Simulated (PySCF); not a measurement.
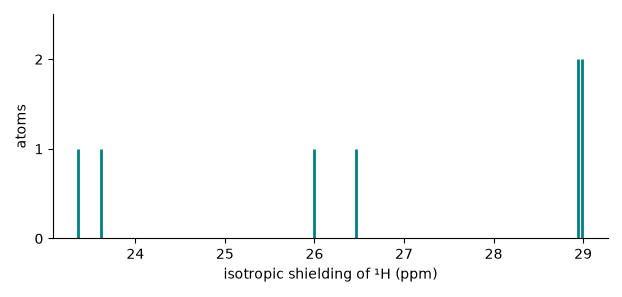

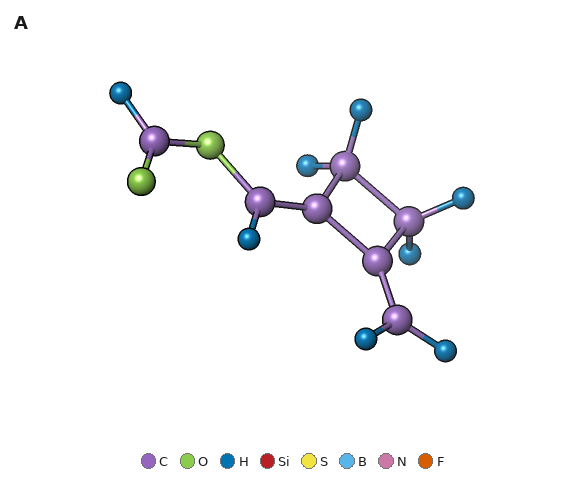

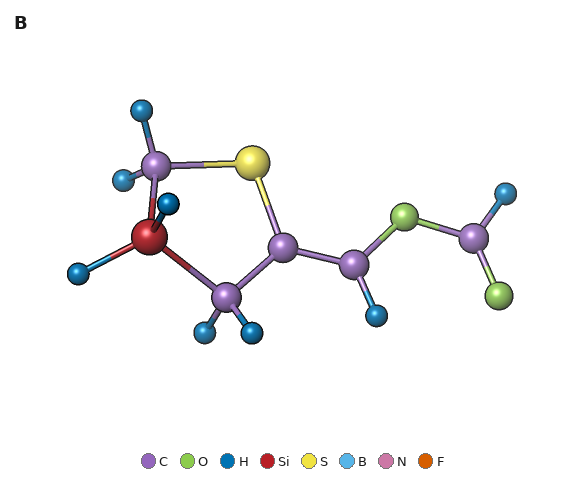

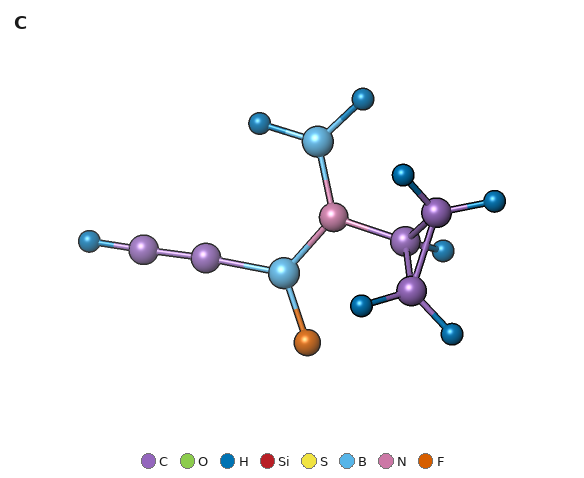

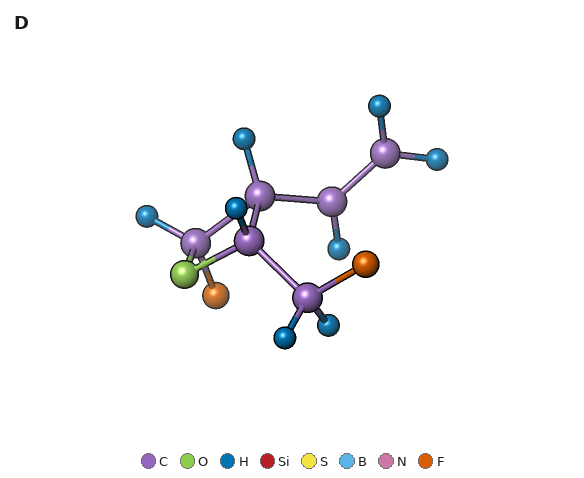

The sticks are computed shieldings of one of the molecules, for one fixed geometry (GFN2-xTB) with near-equal lines merged to their mean. Low shielding means a high chemical shift. Method: GIAO PBE0/pcSseg-1 NMR shielding, non-relativistic, gas phase (PySCF 2.14.0).

Match the spectrum to a structure.

Answer. A, `C=C1CC/C1=C\OC=O`. Its 8 H atoms give lines at 23.36, 23.61, 26.00, 26.46, 28.95 (2 atoms), 28.99 (2 atoms) ppm.

The geometry is semi-empirical. Around B, Si such bond lengths and angles can be off by a tenth of an ångström or more and by several degrees, and values that hang on the shape move with them.

Time and hardware: 4 timed runs behind this (PBE0/pcSseg-1 NMR shielding; inputs of 17 atoms) took 55 to 85 s of wall time each, on one thread of Arm Neoverse N1. The hosts were shared, so the times are rough.
